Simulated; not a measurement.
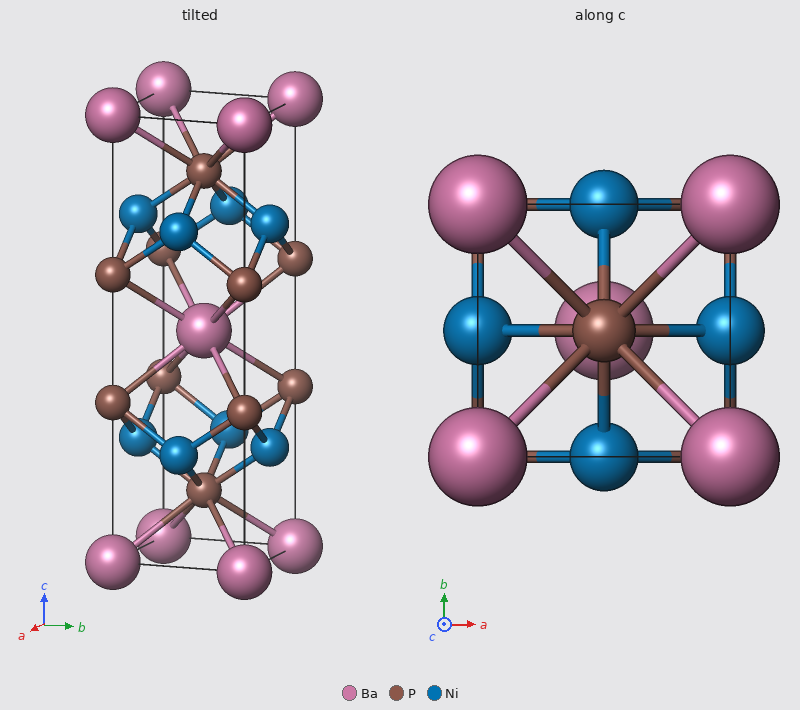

An orthographic ball-and-stick view of the structure, slightly off an axis and along the c axis. The parallelepiped is the conventional unit cell. Cell: a = 3.95 Å, b = 3.95 Å, c = 12.77 Å, α = 90.00°, β = 90.00°, γ = 90.00°.

The geometry is that of a generated cell, made by putting these elements into a known structure type (the compound may or may not exist in this form), without relaxation. It went into a calculation with the program.

Give a description of the structure.

The solid is BaNi₂P₂. Its lattice is body-centred tetragonal, its space group I4/mmm (No. 139). The arrangement is known as ThCr₂Si₂ type. Cell content 2 Ba, 4 Ni, 4 P; Z = 2. About every Ba there are eight P in a cubic arrangement at about 3.3 Å. Each P has four Ba and four Ni (about 3.3 Å to Ba, 2.4 Å to Ni). About every Ni there are four P in a tetrahedral arrangement at about 2.4 Å. With all bonds counted the structure is a three-dimensional framework. Leaving out the bonds to Ba, what remains is NiP layers parallel to (001).

Calculation details: DFT, PAW plane waves, r2SCAN+U, spin-orbit; plane waves up to 500 eV, k-points about 0.33 Å⁻¹ apart, Fermi-Dirac smearing of 0.051 eV, U_eff = 4.12 eV on Ni d, spinor wavefunctions.

Which atoms carry magnetic moments in this run, and how do they order?

The state reached is ferromagnetic. Sizes: Ni 0.9 μB; net moment 2.0 μB in the run's cell of 5 atoms.

What is the band gap, if any?

A metal: bands cross the Fermi level.

Give the Bader charge of each element.

Ba +1.35 e; Ni +0.30 e; P -0.98 e.

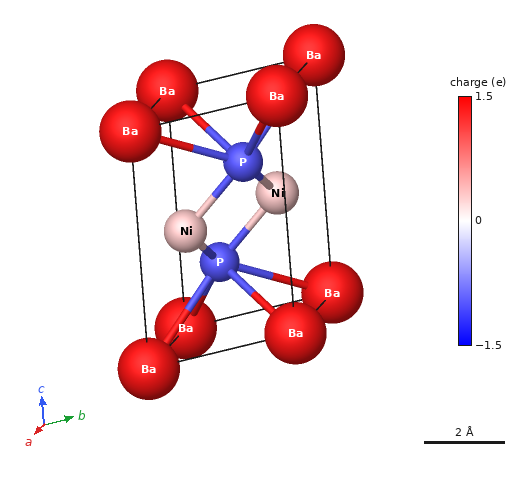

The atoms coloured by those charges. The run's cell of 5 atoms is drawn, so axes and origin can differ from the first picture.

Are forces and stress small enough to call this relaxed?

No. The largest force is 0.93 eV/Å, on P. The pressure is -2.9 GPa, so the cell would contract. The stress isn't hydrostatic: its largest component is 5.8 GPa.

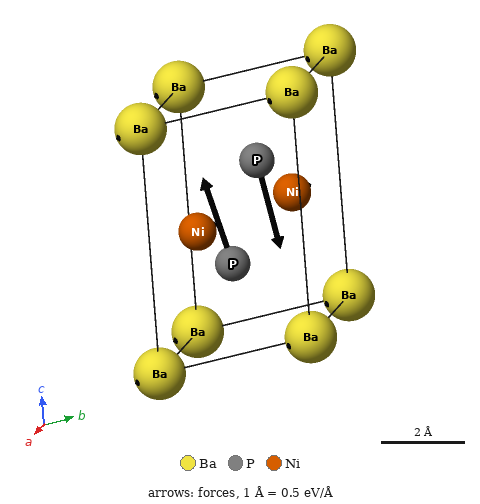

The forces as arrows. The run's cell of 5 atoms is drawn, so axes and origin can differ from the first picture.

Timing: the run behind this (5 atoms in its input) needed 6.2 min of wall time on 2 threads (processor not recorded). The program was a development build.
